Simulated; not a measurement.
## MnVAs: density-of-states calculation (part 1 of 2)

System: MnVAs (6 atoms in the cell).
Method: DFT with LDA, PAW plane waves.

The structure is a deliberately distorted cell. Figures and captions count atoms from 1; the log counts them from 0 in places.

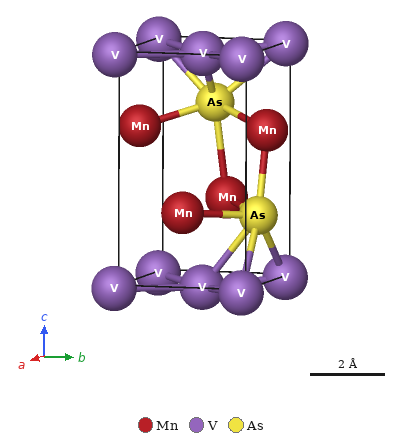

Fig. 1: The structure as given in the input (ball-and-stick view of the cell of the calculation, seen slightly off an axis).

## Input file
```yaml
crystal:
  lattice:
    - [3.747127, 0.059843, -0.017716]
    - [0.059843, 3.691731, 0.015606]
    - [-0.030857, 0.027182, 6.400229]
  atoms:
    - { symbol: Mn, position: [0.993422, 0.49953, 0.318485], spin: 4.5, spin_axis: [-0.00482, 0.00425, 0.99998] }
    - { symbol: Mn, position: [0.452423, 0.973623, 0.644949], spin: -4.5, spin_axis: [-0.00482, 0.00425, 0.99998] }
    - { symbol: V, position: [0.020153, 0.971587, 0.986721], spin: 2, spin_axis: [-0.00482, 0.00425, 0.99998] }
    - { symbol: V, position: [0.490848, 0.482102, 0.966729], spin: -2, spin_axis: [-0.00482, 0.00425, 0.99998] }
    - { symbol: As, position: [0.087089, 0.4384, 0.730649] }
    - { symbol: As, position: [0.525645, 0.933742, 0.285029] }
kpoints:
  mp_grid: { grid: [5, 5, 3], shift: [0.5, 0.0, 0.0] }
magnetization:
  noncollinear: true
  spin_orbit: false
scf:
  occupations: { method: fermi_dirac, width: 0.0463 }
  lower_state_search: "off"
  max_iter: 200
hamiltonian:
  pseudopotentials: { kind: paw }
  xc: lda
basis:
  ecutwfc: 420
  fft_grid_basis: typed
output:
  forces: true
  stress: true
  eigenvalues: true
  bader: true
  populations: true
  elf: true
  write_potential: true
  volumetric_format: npy
  dos:
    e_range: [-12, 8]
    de: 0.05
    projected: { site_lists: { As: [As], Mn: [Mn], V: [V] } }
    method: { smearing: { sigma: 0.1, scheme: gaussian } }
  write_density: true
checkpoint:
  read: saved_state
```

Launch command:
```bash
dft run input.yaml --threads 2 --pin off --max-ram 5120MiB --backend cpu --events-out ev --progress --plain --runs-dir out
```

## Log
```
Engine: dft, x86_64-unknown-linux-gnu
Pseudopotentials: kind: paw
Pseudopotential: Mn, paw, valence charge 15, recommended cutoff 420 eV (normal), Mn.paw
Pseudopotential: V, paw, valence charge 13, recommended cutoff 420 eV (normal), V.paw
Pseudopotential: As, paw, valence charge 15, recommended cutoff 420 eV (normal), As.paw
Functional definition: SPW92
  exchange = slater_x
  correlation = pw_c
Crystal: 6 atoms, lattice volume = 88.510 Å³
Basis set: ecut = 420 eV, 1743 PW (Γ)
Bands: 104, of which v1, the nominal top of the filled ones, is band 86 counted from 1 (85 counted from 0)
Symmetry: 1 space group operations + 1 with time reversal
Moments: of one size on atoms that these operations exchange, one fixing the others by the rotation that the starting moments gave each, and all in one plane where the starting moments lie in one or along one axis (crystal.symmetry.detect: false holds none)
k-points: 38 of 75 (time reversal used)
Non-local potential: Mn, projectors of the file, l = 0: 3, l = 1: 2, l = 2: 3, l = 3: 1
Non-local potential: V, projectors of the file, l = 0: 3, l = 1: 2, l = 2: 3, l = 3: 1
Non-local potential: As, projectors of the file, l = 0: 2, l = 1: 2, l = 2: 3, l = 3: 1
PAW form: soft (Blöchl's): semilocal exchange-correlation on the pseudo side does not see the compensation charge
PAW frozen core: Mn, regenerated for the run's functional, and the local potential with it (the file was generated under x = pbe(κ = 0.804, μ = 0.2195149727645171), c = pbe(β = 0.06672455060314922))
PAW frozen core: V, regenerated for the run's functional, and the local potential with it (the file was generated under x = pbe(κ = 0.804, μ = 0.2195149727645171), c = pbe(β = 0.06672455060314922))
PAW frozen core: As, regenerated for the run's functional, and the local potential with it (the file was generated under x = pbe(κ = 0.804, μ = 0.2195149727645171), c = pbe(β = 0.06672455060314922))
PAW one-centre angular grid: Mn, 590 points (default); XC on 64 Gauss nodes
PAW one-centre angular grid: V, 590 points (default); XC on 64 Gauss nodes
PAW one-centre angular grid: As, 590 points (default); XC on 64 Gauss nodes
Initial density: read from a saved state, or passed on in memory by an earlier SCF of this step, an earlier step, the calling program or the single point that the run made first
Starting moments: Σ|m| = 13 μB on 4 of 6 sites; this step starts from the density that it was given
Initial wavefunctions: pseudopotential atomic-orbital guess
Functional: x = slater, c = lda
iter 1 solved again at ethr=1.20e-5 eV; its pass at ethr=1.00e-1 eV (dr2=1.03e-2 eV) is discarded
SCF iter   1: F=—  HF=-22950.217883 eV  |F-HF|=—  |Δ(HF+E_count)|=         —  Δρ=4.65e-3  dr2=5.10e-3  dr2_m=3.59e-3  ethr=1.20e-5  |M|=1.63e-3 ∫|m|=6.31e0 μB  |m|>n=0.0e0 m-floor=0.0e0 τ_xc=6.5e-19  β_m=0.30  ⟨swp⟩=13.4  Hψ=30543  notcnv=0
preconditioner: auto → Kerker (q_TF=auto, 2.715 Å⁻¹)  [metal: Δε(μ)=0.009 eV  Ē_g=5.011 eV  σ=0.046 eV  W_gap=0.05  n_scr=36 (ndim 8)  ℏωp=23.0 eV  f_vac=0.000  D(μ)=4.15/eV (n_scr^D=36)]
spin=Noncollinear: Kerker preconditioning applied to the charge; magnetization (m_x, m_y, m_z) channels mix plain (no charge-response kernel on spin).
SCF iter   2: F=—  HF=-22950.221882 eV  |F-HF|=—  |Δ(HF+E_count)|=   4.00e-3  Δρ=3.39e-3  dr2=2.22e-3  dr2_m=1.74e-3  ethr=5.93e-6  |M|=2.10e-3 ∫|m|=6.31e0 μB  |m|>n=0.0e0 m-floor=0.0e0 τ_xc=6.4e-19  β_m=0.30  ⟨swp⟩=3.2  Hψ=7559  notcnv=0  defer=4
SCF iter   3: F=—  HF=-22950.223783 eV  |F-HF|=—  |Δ(HF+E_count)|=   1.90e-3  Δρ=2.45e-3  dr2=1.22e-3  dr2_m=8.61e-4  ethr=2.59e-6  |M|=1.11e-3 ∫|m|=6.31e0 μB  |m|>n=0.0e0 m-floor=0.0e0 τ_xc=6.4e-19  β_m=0.30  ⟨swp⟩=3.1  Hψ=7794  notcnv=0  defer=1
SCF iter   4: F=—  HF=-22950.225552 eV  |F-HF|=—  |Δ(HF+E_count)|=   1.77e-3  Δρ=1.44e-3  dr2=2.29e-4  dr2_m=4.21e-4  ethr=1.42e-6  |M|=3.40e-3 ∫|m|=6.31e0 μB  |m|>n=0.0e0 m-floor=0.0e0 τ_xc=6.5e-19  β_m=0.30  ⟨swp⟩=2.2  Hψ=7321  notcnv=0  defer=1
SCF iter   5: F=—  HF=-22950.225762 eV  |F-HF|=—  |Δ(HF+E_count)|=   2.11e-4  Δρ=1.01e-3  dr2=7.30e-5  dr2_m=2.07e-4  ethr=2.66e-7  |M|=1.37e-3 ∫|m|=6.31e0 μB  |m|>n=0.0e0 m-floor=0.0e0 τ_xc=6.4e-19  β_m=0.30  ⟨swp⟩=4.3  Hψ=8250  notcnv=0
SCF iter   6: F=—  HF=-22950.225857 eV  |F-HF|=—  |Δ(HF+E_count)|=   9.50e-5  Δρ=7.08e-4  dr2=1.80e-5  dr2_m=1.02e-4  ethr=8.49e-8  |M|=2.09e-3 ∫|m|=6.31e0 μB  |m|>n=0.0e0 m-floor=0.0e0 τ_xc=6.5e-19  β_m=0.30  ⟨swp⟩=3.2  Hψ=7919  notcnv=0
SCF iter   7: F=—  HF=-22950.225906 eV  |F-HF|=—  |Δ(HF+E_count)|=   4.89e-5  Δρ=4.97e-4  dr2=6.12e-6  dr2_m=5.02e-5  ethr=2.09e-8  |M|=2.12e-3 ∫|m|=6.31e0 μB  |m|>n=0.0e0 m-floor=0.0e0 τ_xc=6.4e-19  β_m=0.30  ⟨swp⟩=3.6  Hψ=7838  notcnv=0
Mixer restart at iter 7: flushing history
spin-set hold released at iteration 7 (site moments contracting): the magnetisation degrees of freedom join the quasi-Newton model from the next iteration; the mixer history was flushed
SCF iter   8: F=—  HF=-22950.225930 eV  |F-HF|=—  |Δ(HF+E_count)|=   2.42e-5  Δρ=3.48e-4  dr2=3.46e-6  dr2_m=2.46e-5  ethr=7.12e-9  |M|=1.81e-3 ∫|m|=6.31e0 μB  |m|>n=0.0e0 m-floor=0.0e0 τ_xc=6.6e-19  β_m=0.59  ⟨swp⟩=3.2  Hψ=7765  notcnv=0
SCF iter   9: F=—  HF=-22950.225959 eV  |F-HF|=—  |Δ(HF+E_count)|=   2.90e-5  Δρ=3.65e-4  dr2=1.70e-4  dr2_m=2.40e-6  ethr=4.03e-9  |M|=3.22e-3 ∫|m|=6.31e0 μB  |m|>n=0.0e0 m-floor=0.0e0 τ_xc=6.5e-19  β_m=0.41  ⟨swp⟩=5.2  Hψ=11175  notcnv=0  recentre
SCF iter  10: F=—  HF=-22950.225954 eV  |F-HF|=—  |Δ(HF+E_count)|=   5.58e-6  Δρ=5.82e-5  dr2=3.86e-6  dr2_m=2.90e-7  ethr=4.03e-9  |M|=1.77e-3 ∫|m|=6.31e0 μB  |m|>n=0.0e0 m-floor=0.0e0 τ_xc=6.4e-19  β_m=0.37  ⟨swp⟩=5.6  Hψ=10648  notcnv=0
SCF iter  11: F=—  HF=-22950.225954 eV  |F-HF|=—  |Δ(HF+E_count)|=   8.55e-8  Δρ=2.00e-5  dr2=4.58e-7  dr2_m=8.62e-9  ethr=4.03e-9  |M|=1.92e-3 ∫|m|=6.31e0 μB  |m|>n=0.0e0 m-floor=0.0e0 τ_xc=6.5e-19  β_m=0.43  ⟨swp⟩=2.0  Hψ=7313  notcnv=0
SCF iter  12: F=—  HF=-22950.225954 eV  |F-HF|=—  |Δ(HF+E_count)|=   1.83e-8  Δρ=1.20e-5  dr2=1.58e-7  dr2_m=8.94e-9  ethr=5.33e-10  |M|=1.94e-3 ∫|m|=6.31e0 μB  |m|>n=0.0e0 m-floor=0.0e0 τ_xc=6.5e-19  β_m=0.58  ⟨swp⟩=4.1  Hψ=8284  notcnv=0
SCF iter  13: F=—  HF=-22950.225954 eV  |F-HF|=—  |Δ(HF+E_count)|=   9.34e-9  Δρ=1.68e-5  dr2=3.93e-7  dr2_m=7.37e-9  ethr=1.84e-10  |M|=1.94e-3 ∫|m|=6.31e0 μB  |m|>n=0.0e0 m-floor=0.0e0 τ_xc=6.5e-19  β_m=0.51  ⟨swp⟩=4.6  Hψ=8483  notcnv=0  recentre
SCF iter  14: F=-22950.225954 eV  HF=-22950.225954 eV  |F-HF|=6.84e-8  |Δ(HF+E_count)|=   1.56e-8  Δρ=7.82e-6  dr2=7.73e-8  dr2_m=1.70e-9  ethr=1.84e-10  |M|=1.90e-3 ∫|m|=6.31e0 μB  |m|>n=0.0e0 m-floor=0.0e0 τ_xc=6.4e-19  ⟨swp⟩=4.3  Hψ=7797  notcnv=0
SCF 1 converged in 14 iterations: F = -22950.225954 eV  dr2 = 7.73e-8
  Residual-converged pass: ⟨swp⟩=6.0  Hψ=15875  notcnv=0  max |occ|·‖R‖ = 9.5e-9 eV (tolerance 1.0e-8 eV)  dr2=9.29e-8  dr2_m=1.88e-9  dr2_onsite=1.32e-8  max |Δocc| = 1.9e-9
  greatest PAW one-centre occupation: 1.001 electrons in one spin orbital (limit 2), on the Mn atom at site 1 (counted from 0), in its partial waves of l = 1
```

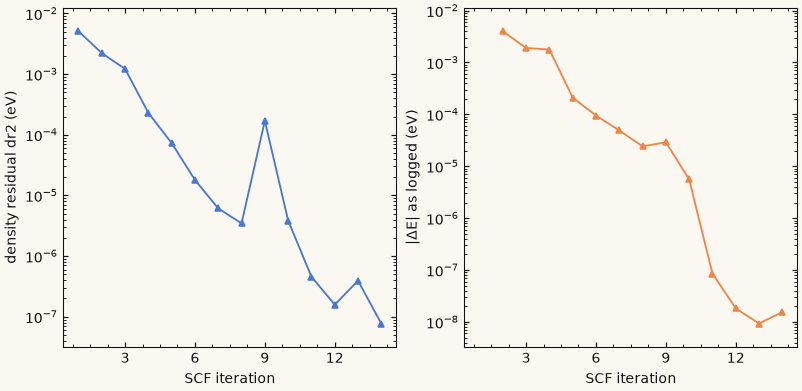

Fig. 2: Convergence of the self-consistent field: density residual dr2 and size of the energy change against the SCF iteration. The residual falls unevenly and jumps up by a factor of two or more 2 times on the way down.

```
SCF converged after 14 iterations
Magnetization: |M| = 0.0019 μB,  M = (-0.0000, +0.0000, +0.0019) μB
Absolute magnetization: 6.3641 μB (∫|m|, with the PAW one-centre terms)
  site 0: m = (-0.0133, +0.0117, +2.7498) μB, |m| = 2.7499 μB  (R = 0.97 Å)
  site 1: m = (+0.0119, -0.0105, -2.4759) μB, |m| = 2.4760 μB  (R = 0.92 Å)
  site 2: m = (+0.0004, -0.0004, -0.0858) μB, |m| = 0.0858 μB  (R = 0.99 Å)
  site 3: m = (+0.0004, -0.0004, -0.0847) μB, |m| = 0.0847 μB  (R = 0.88 Å)
  site 4: m = (+0.0000, -0.0000, -0.0052) μB, |m| = 0.0052 μB  (R = 0.88 Å)
  site 5: m = (+0.0000, -0.0000, -0.0032) μB, |m| = 0.0032 μB  (R = 0.96 Å)
Free energy (F): -22950.225954 eV
Harris-Foulkes:  -22950.225954 eV  (|F-HF|=6.84e-8)
Internal energy: -22950.196131 eV  (E = F + TS)
E sigma→0 (E₀):  -22950.211042 eV
Entropy (-TS):   -0.029823 eV (-4.970 meV/atom)
Fermi energy:    15.308739 eV
--- Per-component energies (eV) ---
  E_band       = -1121.542041
  E_kinetic    = 1499.811968
  E_local      = -8752.454845  (includes V_loc(G=0)·N_el)
  E_nonlocal   = -907.879904
  E_hartree    = 4189.770961
  E_xc         = -644.215970
  E_vxc        = -782.015196  (∫ρ·V_xc dr)
  E_paw        = -8126.317153  (= ΣΔE_a)
  E_vpaw       = -558.549789  (= ΣTr[D̂ρ^β])
  E_aug_tail   = 0.000485  (compensation charges beyond the density's cutoff)
  E_ewald      = -10214.522339
  E_core_change = 5.610666  (= ΣΔE_core)
  E_smearing   = -0.029823  (= −TS)
  E_closure    = -0.000000  (closes the sum)
  Σ components = -22950.225954   (vs F -22950.225954, Δ=0.00e0)
--- Forces (eV/Å), atoms counted from 1 ---
  atom   1  Mn     0.73878489    -0.99041495     0.44035646
  atom   2  Mn     1.42015814    -1.05300276     0.21501865
  atom   3  V     -0.57423371    -0.54536199     0.73064551
  atom   4  V      3.77062229    -0.18841151     4.16946922
  atom   5  As    -4.75088439     1.64005109    -3.76493013
  atom   6  As    -0.60440871     1.13710815    -1.79051302
  max |Σ_I F_I| component: 4.67e-5 eV/Å
--- Stress (GPa, compression-positive) ---
       -4.023567      -3.742201       6.798744
       -3.742202      -8.515766       0.136127
        6.798743       0.136127      -5.217907
  P = ⅓ Tr σ = -5.9191 GPa (-59.191 kbar)
--- Band table (eV; the first three rows and the last of 38) ---
  k-point 0: bands = ["-64.5827", "-64.4039", "-61.6508", "-61.5831", "-48.3279", "-48.2385", "-48.1575", "-48.0654", "-33.7520", "-33.7282", "-33.6322", "-33.5759", "-33.5556", "-33.5030", "-30.9884", "-30.8709", "-30.8470", "-30.7793", "-30.7524", "-30.7359", "-22.7483", "-22.6814", "-22.6587", "-22.5880", "-22.5847", "-22.5014", "-22.4871", "-22.4065", "-22.2444", "-22.1553", "-22.1172", "-22.0310", "-20.6498", "-20.6486", "-20.6400", "-20.6391", "-20.6391", "-20.6360", "-20.6323", "-20.6257", "-20.6238", "-20.6206", "-20.6195", "-20.6183", "-20.6141", "-20.6103", "-20.6099", "-20.6071", "-20.5988", "-20.5987", "-20.5948", "-20.5859", "2.1680", "2.1946", "3.4707", "3.4708", "9.1064", "9.1680", "10.8458", "11.0459", "11.1298", "11.2883", "11.3735", "11.5028", "11.6832", "11.8469", "12.0084", "12.3252", "12.7228", "12.7644", "12.9882", "13.1551", "13.2373", "13.3602", "13.5420", "13.5772", "13.7049", "13.7365", "13.8554", "13.9854", "14.1048", "14.1999", "14.5623", "14.7347", "15.0846", "15.1979", "15.7684", "15.8348", "15.9433", "16.0049", "16.0625", "16.1777", "16.3446", "16.4160", "16.5644", "16.6816", "16.6871", "16.7717", "16.9056", "16.9490", "17.4640", "17.5366", "17.9426", "17.9702"]
```

Run time: the run behind this (6 atoms in its input) took 2.5 min (wall time) on 2 threads of AMD EPYC 7R43 (Zen 3), with a peak memory of 0.86 GiB. The host was shared, and the program was a development build.
